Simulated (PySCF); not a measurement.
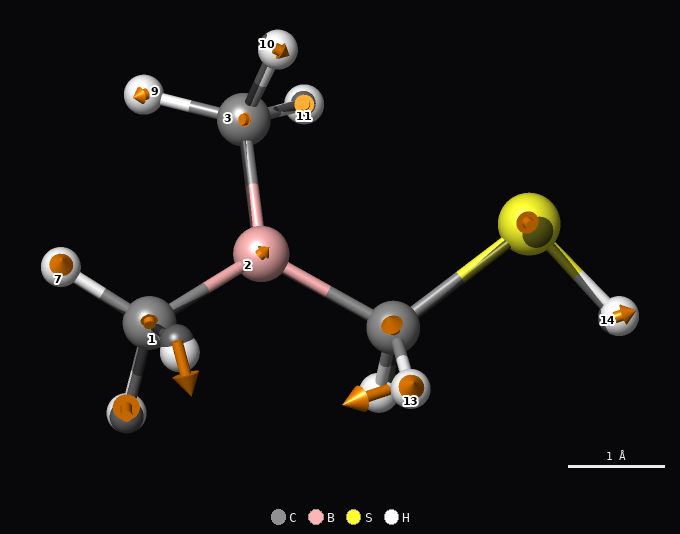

A relaxation of C₃H₉BS. The starting structure is drawn faded, the final one solid; orange arrows show the displacements, magnified 5 times. The two geometries are superimposed by the best rigid fit.

Style: ball-and-stick. Shown at a tilt.

The start comes from GFN2-xTB. Its atoms were then displaced at random by about 0.01 Å.

The calculation used PySCF, PBE0-D3(BJ)/def2-SVP geometry optimisation, gas phase. 

### Atoms of which element are displaced furthest, and by how much?

Hydrogen: up to 0.12 Å, against 0.06 Å for sulfur.

### Describe the change and its energy.

Over 8 geometry steps the energy falls by 3.89 kcal/mol. An H atom moves most after the best rigid fit: 0.12 Å. Largest moves by element: H 0.12 Å, S 0.06 Å, C 0.05 Å, B 0.03 Å. Near-neighbour distances that change, for instance: C–H 1.060 → 1.103 Å, H–S 1.312 → 1.351 Å, B–C 1.622 → 1.584 Å, C–H 1.077 → 1.109 Å. Among the angles between lasting bonds that change: B–C–H 107.1° → 103.4°, H–C–H 108.3° → 105.1°, B–C–H 111.7° → 114.7°. Cost: 43 s on 1 thread of Arm Neoverse V2 (shared host).
